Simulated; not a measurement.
# How methods differ on SnH3O (SMILES [OH][SnH2])

SnH3O: 5 atoms, total charge 0, spin state doublet. SMILES: `[OH][SnH2]`. The shape is that of a PBE0-D4/def2-TZVP optimisation. This is one conformer, not always the lowest.

```csv
atom,x (Å),y (Å),z (Å)
O,0.7074,-0.7329,0.8619
Sn,0.1045,0.3088,-0.7055
H,0.3686,-1.6313,0.8732
H,-1.6068,0.0613,-0.8459
H,0.4763,1.9204,-0.2249
```

Quantity: the energy change with the Sn2–H5 bond stretched from 1.722 to 4.306 Å, in eV. The values are calculated.

```
           level                    kind  program  value (eV)  less FCI/STO-3G  CPU time (all runs)
 U-revPBE/STO-3G                     GGA  unnamed        3.81            +0.30                6.1 s
   UHSE06/STO-3G  range-separated hybrid  unnamed        3.91            +0.40                8.6 s
 UBCCD(T)/STO-3G   coupled cluster or CI  unnamed        3.51             0.00                3.3 s
 UCCSD(T)/STO-3G   coupled cluster or CI  unnamed        3.52            +0.01                2.9 s
    UCCSD/STO-3G   coupled cluster or CI  unnamed        3.56            +0.05                2.8 s
UCCSDT(Q)/STO-3G   coupled cluster or CI  unnamed        3.50            -0.01                7.2 s
   UCCSDT/STO-3G   coupled cluster or CI  unnamed        3.51             0.00                5.5 s
      FCI/STO-3G      exact in the basis  unnamed        3.51             0.00              2.2 min
```

FCI/STO-3G is exact within its basis and frozen core, so for wave-function methods in that basis the difference is their error; functionals converge differently with the basis, so for them it is only a difference. All-electron rows without a relativistic Hamiltonian named are non-relativistic. The first shape isn't each level's own minimum. The values span 3.50 to 3.91 eV. Spin contamination of the reference (⟨S²⟩ at least 0.1 too high) touches UBCCD(T)/STO-3G, UCCSD(T)/STO-3G, UCCSD/STO-3G, UCCSDT(Q)/STO-3G, UCCSDT/STO-3G. All rows use very small basis sets, so none should be taken for the real molecule's value. In the correlated wave-function rows the outer d shell of Sn is correlated, in sets not made for it. Times are those of the runs behind each value, whatever else they computed, on shared processors: orders of magnitude only.

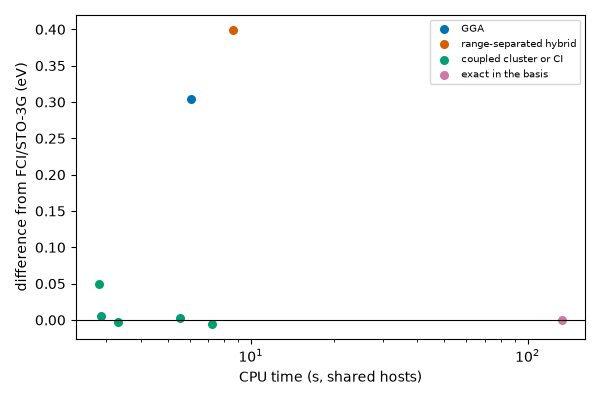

Difference from FCI/STO-3G against processor time, one point a level.

Run times: 16 timed runs behind this (inputs of 5 atoms) took 0.84 to 75 s of wall time each (median 2.8 s), on one thread of Arm Neoverse V2. Launch command of the longest: `dft run job.yaml --threads 1 --pin off --max-ram 2610MiB --events-out events.jsonl --progress --plain --runs-dir runs`. The hosts were shared with other jobs. The program was a development build.
